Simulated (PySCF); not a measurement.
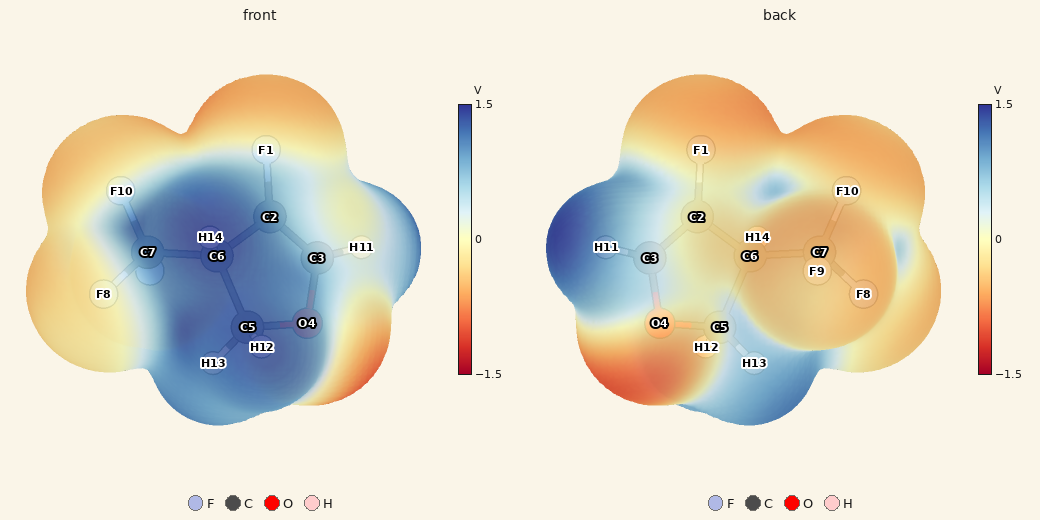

Figure 1: C5H4F4O. The electrostatic potential painted on the density surface at 0.002 e/bohr³, seen from the front and from behind; the colour scale runs from red (negative) to blue (positive).

Geometry: GFN2-xTB.

Method: PBE0/pcSseg-1, SCF density, gas phase, non-relativistic (PySCF).

```xyz
14

F    -0.6848    2.3063    0.5267
C    -0.8019    1.0081    0.2350
C    -1.8172    0.2001    0.5174
O    -1.6427   -1.0617    0.0612
C    -0.3888   -1.1264   -0.6208
C     0.2834    0.2568   -0.4974
C     1.5813    0.1825    0.3096
F     2.4723   -0.6274   -0.2901
F     1.3921   -0.3076    1.5399
F     2.1722    1.3707    0.4413
H    -2.7351    0.4004    1.0354
H    -0.5820   -1.3949   -1.6626
H     0.2099   -1.9158   -0.1572
H     0.5408    0.7082   -1.4608
```

Question: Describe the electrostatic potential map.

Answer: The most negative region (about −1.0 V) lies over O4, the most positive (about +1.4 V) over H11 and H14.

Timing: the PBE0/pcSseg-1 NMR shielding run behind this (14 atoms in its input) took 36 s (wall time) on one thread of Arm Neoverse V2, with a peak memory of 0.84 GiB. The host was shared, so the time is rough.
